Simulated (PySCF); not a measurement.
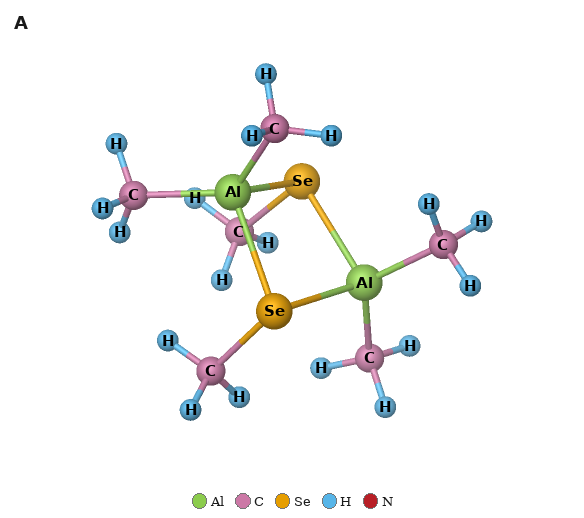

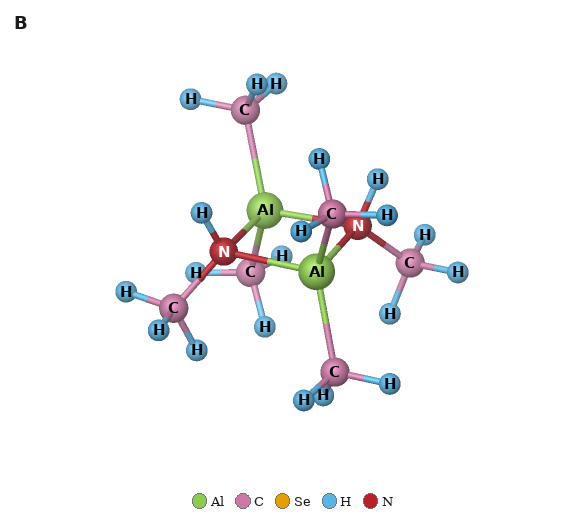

Two related species, optimised with PBE0-D3(BJ)/def2-SVP; properties computed with PySCF 2.14.0. Both: charge 0, singlet.

> Identify both.

A is (Me2Al-mu-SeMe)2, B is (Me2Al-mu-NHMe)2.

Compare them. With B3LYP/def2-SVPD: dipole moment (D), HOMO–LUMO gap (eV), HOMO energy (Kohn–Sham orbital) (eV), lowest vertical singlet excitation (eV), mean static polarisability (bohr³).

```tsv
quantity	A	B
dipole moment (D)	2.72	0.18
HOMO–LUMO gap (eV)	6.15	6.59
HOMO energy (Kohn–Sham orbital) (eV)	−6.93	−6.98
lowest vertical singlet excitation (eV)	5.31	5.83
mean static polarisability (bohr³)	183.5	138.4
```

Each is one conformer, and no frequency run is at hand to confirm it as a minimum.

Run times: 4 timed runs behind this (inputs of 28 to 30 atoms) took 2.3 to 11 min of wall time each, on 2 threads of AMD EPYC 7R43 or Intel Xeon 6975P-C. The hosts were shared, so the times are rough.
